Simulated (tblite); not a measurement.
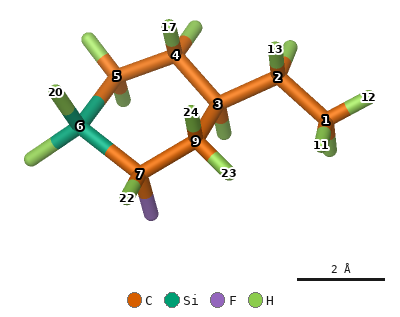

Starting structure of C7H15FSi. Style: stick. Shown at a tilt.

The calculation used GFN2-xTB geometry optimisation, gas phase in tblite 0.8.0.

```xyz
24

C    -2.9491    0.4583    0.5303
C    -1.8775   -0.6013    0.5666
C    -0.5482   -0.1966   -0.1177
C     0.3719   -1.4264   -0.2024
C     1.6432   -1.2204   -1.0190
Si    2.6663    0.2407   -0.4394
C     1.3694    1.5422   -0.1022
F     0.9797    2.0676   -1.2933
C     0.1236    0.9958    0.6093
H    -3.1389    0.7986   -0.4899
H    -2.7021    1.3264    1.1436
H    -3.9010    0.0516    0.9216
H    -1.6810   -0.8746    1.6312
H    -2.2653   -1.5056    0.0856
H    -0.8027    0.1236   -1.1452
H    -0.1802   -2.2730   -0.6243
H     0.6455   -1.7406    0.8277
H     1.3602   -1.0512   -2.0713
H     2.2547   -2.1244   -0.9991
H     3.3709   -0.1267    0.8325
H     3.6768    0.6593   -1.4452
H     1.7959    2.3648    0.4835
H    -0.5864    1.8371    0.6905
H     0.3626    0.6945    1.6341
```

**What does the optimiser find from here?**

The energy falls by 3.53 kcal/mol in 71 geometry steps. The largest moves after the best rigid fit, 0.17 Å, are those of H21 and H23. By element the largest moves are H 0.17 Å, F 0.11 Å, C 0.10 Å, Si 0.05 Å. Among the contacts that change: Si6–C7 1.868 → 1.918 Å, C7–F8 1.359 → 1.396 Å, Si6–H20 1.500 → 1.468 Å, Si6–H21 1.486 → 1.462 Å. Among the angles between lasting bonds that change: C7–Si6–H21 113.5° → 109.6°, H20–Si6–H21 108.9° → 111.9°, C7–C9–H24 110.8° → 108.0°. Cost: 0.58 s on 1 thread of INTEL(R) XEON(R) PLATINUM 8581C CPU @ 2.10GHz, with other jobs on the host.

Final geometry:

```xyz
24

C    -2.9406    0.4785    0.4350
C    -1.8568   -0.5857    0.5760
C    -0.5186   -0.2067   -0.0749
C     0.3910   -1.4394   -0.1334
C     1.6020   -1.2482   -1.0489
Si    2.6626    0.2176   -0.4797
C     1.3432    1.5412   -0.0475
F     0.9034    2.1269   -1.2360
C     0.1428    0.9503    0.6809
H    -3.0353    0.7888   -0.6032
H    -2.7225    1.3572    1.0365
H    -3.8988    0.0805    0.7624
H    -1.6916   -0.8017    1.6344
H    -2.2192   -1.5036    0.1065
H    -0.7191    0.1258   -1.0997
H    -0.1939   -2.2896   -0.4970
H     0.7269   -1.6854    0.8778
H     1.2470   -1.0769   -2.0673
H     2.1844   -2.1701   -1.0742
H     3.3964   -0.0945    0.7534
H     3.5474    0.7296   -1.5246
H     1.7514    2.3740    0.5374
H    -0.5921    1.7438    0.8314
H     0.4783    0.6071    1.6624
```

The end point in the same view:

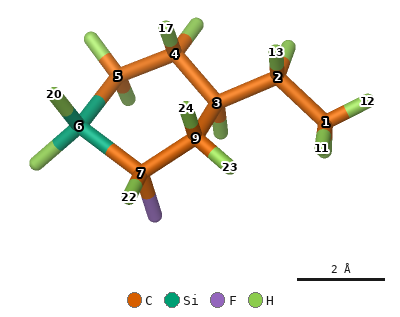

Hardware: one thread of Intel Xeon Platinum 8581C. The machine was shared with other jobs.
